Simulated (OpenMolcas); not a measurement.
# SiH2Cl− (SMILES [SiH2-]Cl) at CISD/def-SVP

What is the energy change on altering one bond length of SiH2Cl− at CISD/def-SVP? 

The calculation is run with OpenMolcas 26.06.

7 further runs of the same task are left out: 7 set aside as unsound or not needed.

## Step 1: Starting point

SiH2Cl− has 4 atoms, charge -1, and is taken as a singlet. SMILES: `[SiH2-]Cl`. The shape is that of a GFN2-xTB optimisation.

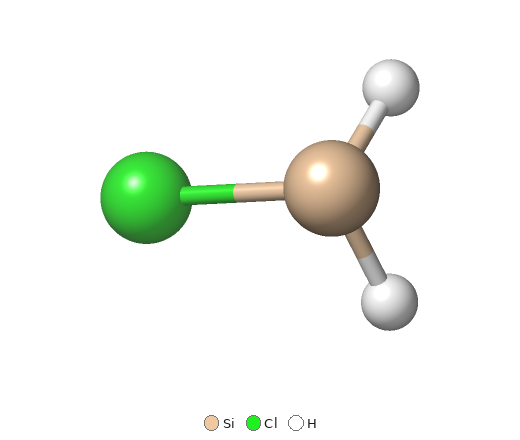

The structure, seen from a chosen angle (silicon light orange, chlorine green, hydrogen white).

## Step 2: The energy at CISD/def-SVP

calc.input reads:

```
&GATEWAY
 Coord
 4
 bohr
 Si    -0.92197848     0.81490660     0.47983926
 Cl     3.15982995    -0.23145366     1.46364958
 H     -1.83505635    -1.84735846     0.31252291
 H     -0.40281402     1.26392442    -2.25601174
 Basis=def-SVP
 Group=NoSym

&SEWARD

&SCF
 Charge=-1
 PrOrbitals=1 1

&MOTRA
 Frozen=10

&GUGA
 Electrons=14
 Spin=1
 Inactive=7
 Active=0
 CIAll=1

&CPF
 SDCI
```

On the command line:

```
export MOLCAS_MEM=1860
pymolcas calc.input > calc.log
```

Standard output:

```text
--- Start Module: gateway ---
[...]
--- Stop Module: gateway /rc=_RC_ALL_IS_WELL_ ---
[...]
      Basis functions           46
[...]
       Convergence after  13 Iterations
[...]
::    Total SCF energy                               -749.3812355983
[...]
      Total spin, S                                     0.0000000000
[...]
      *** WARNING: Default frozen orbitals is overwritten by user input.
      *** Default values:   7
[...]
--- Start Module: guga ---
[...]
--- Stop Module: guga /rc=_RC_ALL_IS_WELL_ ---
--- Start Module: cpf ---
[...]
      Active orbitals                            0       0
[...]
      Spin quantum number                      0.0
[...]
     FINAL CI ENERGY          -749.62620784
     FINAL CORRELATION ENERGY   -0.24497224  REFERENCE ENERGY    -749.38123560
[...]
     REL. CI ENERGY           -749.62620784
[...]
      Total electronic charge=   34.000000
      Total            charge=   -1.000000
[...]
      Dipole Moment (debye):
      Origin of the operator (angstrom)=    0.6716    0.1150    0.5103
                   X=  1.7836E+00               Y= -6.7131E-01               Z=  1.7692E-01           Total=  1.9139E+00
      Quadrupole Moment (debye*angstrom):
[...]
--- Stop Module: cpf /rc=_RC_ALL_IS_WELL_ ---
[...]
```

It took 2.4 s on 1 thread of Arm Neoverse V1, shared host; peak memory 0.38 GiB.

## Step 3: The distorted shape

calc.inp reads:

```
* ClH2Si CISD
&GATEWAY
Coord
4
bohr
Si    -1.18154937     0.59040713     1.84770995
Cl     2.90025906    -0.45595312     2.83152027
H     -2.09462724    -2.07185793     1.68039360
H     -0.40281402     1.26392442    -2.25601174
Basis = def-SVP
Group = NoSym
&SEWARD
&SCF
Charge = -1
PrOrbitals = 1 1
&MOTRA
Frozen = 10
&GUGA
Electrons = 14
Spin = 1
Inactive = 7
Active = 0
CIAll = 1
&CPF
SDCI
```

On the command line:

```
export MOLCAS_MEM=1860
pymolcas calc.inp > calc.log
```

Standard output:

```text
--- Start Module: gateway ---
[...]
--- Stop Module: gateway /rc=_RC_ALL_IS_WELL_ ---
[...]
      Basis functions           46
[...]
       Convergence after  12 Iterations
[...]
::    Total SCF energy                               -749.3298727572
[...]
      Total spin, S                                     0.0000000000
[...]
      *** WARNING: Default frozen orbitals is overwritten by user input.
      *** Default values:   7
[...]
--- Start Module: guga ---
[...]
--- Stop Module: guga /rc=_RC_ALL_IS_WELL_ ---
--- Start Module: cpf ---
[...]
      Active orbitals                            0       0
[...]
      Spin quantum number                      0.0
[...]
     FINAL CI ENERGY          -749.57559747
     FINAL CORRELATION ENERGY   -0.24572471  REFERENCE ENERGY    -749.32987276
[...]
     REL. CI ENERGY           -749.57559747
[...]
      Total electronic charge=   34.000000
      Total            charge=   -1.000000
[...]
      Dipole Moment (debye):
      Origin of the operator (angstrom)=    0.5364   -0.0020    1.2229
                   X=  1.4231E+00               Y= -1.2520E+00               Z=  3.3035E+00           Total=  3.8087E+00
      Quadrupole Moment (debye*angstrom):
[...]
--- Stop Module: cpf /rc=_RC_ALL_IS_WELL_ ---
[...]
```

It took 2.4 s on 1 thread of Arm Neoverse V1, shared host; peak memory 0.38 GiB.

## Step 4: What came out

At CISD/def-SVP, 10 core orbitals frozen:

| quantity | value |
| --- | --- |
| first shape: total energy | -749.62621 Eh |
| first shape: HOMO energy (Hartree–Fock orbitals) | -2.11 eV |
| first shape: LUMO energy (Hartree–Fock orbitals) | 9.05 eV |
| first shape: HOMO–LUMO gap (to an unbound level, set by the basis) | 11.15 eV |
| first shape: correlation energy (10 core orbitals frozen) | -245.0 mEh |
| distorted shape: total energy | -749.57560 Eh |
| distorted shape: HOMO energy (Hartree–Fock orbitals) | -2.71 eV |
| distorted shape: LUMO energy (Hartree–Fock orbitals) | 7.76 eV |
| distorted shape: HOMO–LUMO gap (to an unbound level, set by the basis) | 10.47 eV |
| distorted shape: correlation energy (10 core orbitals frozen) | -245.7 mEh |
| energy change with the Si1–H4 bond stretched from 1.493 to 2.239 Å | 1.377 eV |

With the Si1–H4 bond stretched from 1.493 to 2.239 Å the energy rises by 1.38 eV (32 kcal/mol). The first shape isn't relaxed at this level, so the change isn't measured from a minimum.
